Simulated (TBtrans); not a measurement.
# Transmission: Nb chain with one Ti atom in line

The transmission of a Nb chain with one Ti atom in line, at zero bias (PBE in SIESTA and TBtrans, SZP basis). The grey steps count the channels that the perfect lead has open at each energy, the most that could pass. Both spins are treated alike.

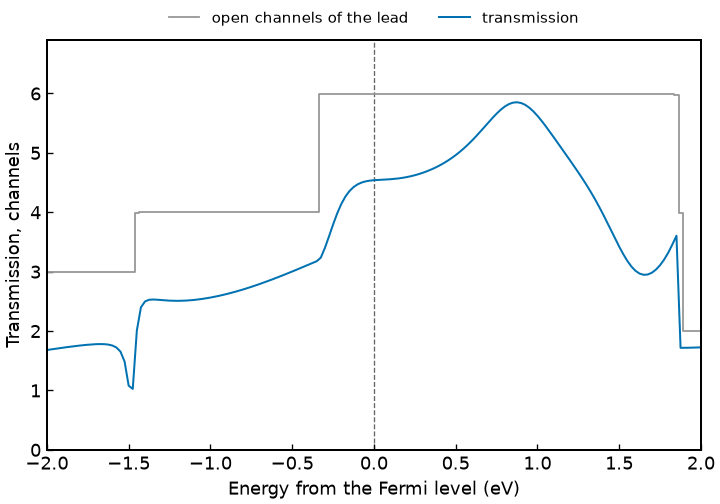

At the Fermi level the lead offers six channels for each spin, of which 4.54 get through. That makes a conductance of 4.54 G₀ (G₀ = 2e²/h). The leads are straight, evenly spaced chains, which a free chain of such atoms needn't be.

Values given without a source come from calculations.

Measured cost: 2.1 s on 2 MPI ranks of Arm Neoverse V2, shared host (TBtrans, transmission, PBE, TiNb12, 13 atoms, k-mesh 1×1×2, basis SZP, transverse mesh 1×1). The earlier runs whose files it reads are not counted.
